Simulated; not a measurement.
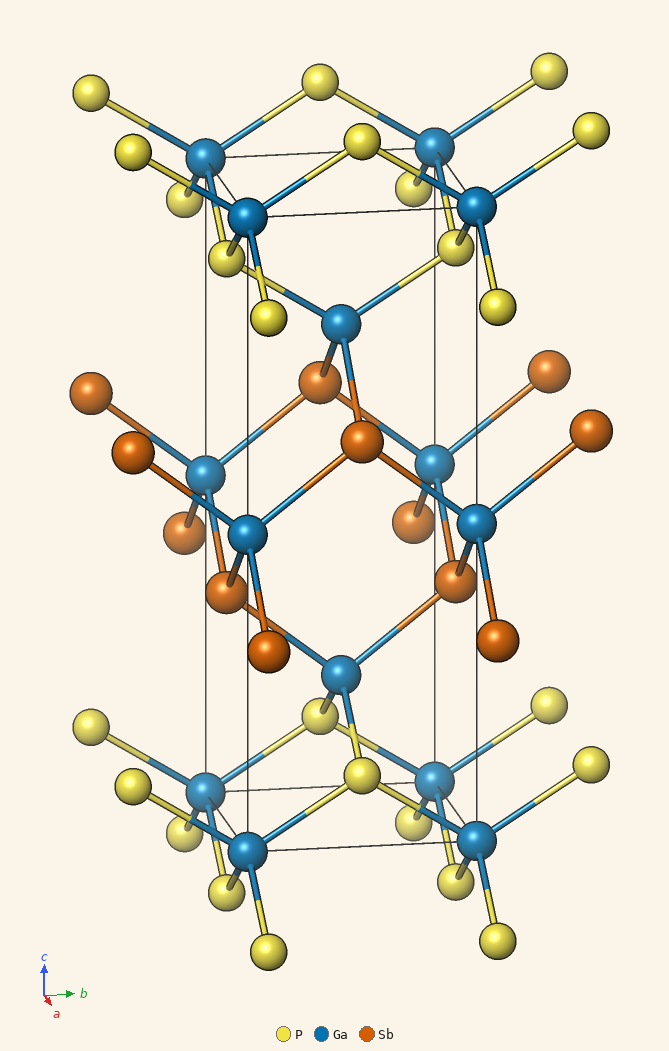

Shown here is a ball-and-stick view of the crystal, taken slightly off an axis. Thin lines show the conventional unit cell, with boundary atoms drawn in all their periodic places. Some atoms of the next cells are drawn as well.

Ga2SbP, space group P-4m2 (No. 115), a = 4.10 Å, b = 4.10 Å, c = 11.56 Å, α = 90.00°, β = 90.00°, γ = 90.00°.

Method: difference of finished runs, DFT, PBE with spin-orbit coupling, plane waves, PAW; a 420 eV plane-wave basis.

> Is it conducting or gapped at this level?

A semiconductor at this level, with a gap of 0.13 eV.

The structure was taken from a structure type filled with these elements by a generator (whether the compound takes this form wasn't checked). Earlier steps of the study may have refined or changed the cell and positions. It went into a calculation with the program.
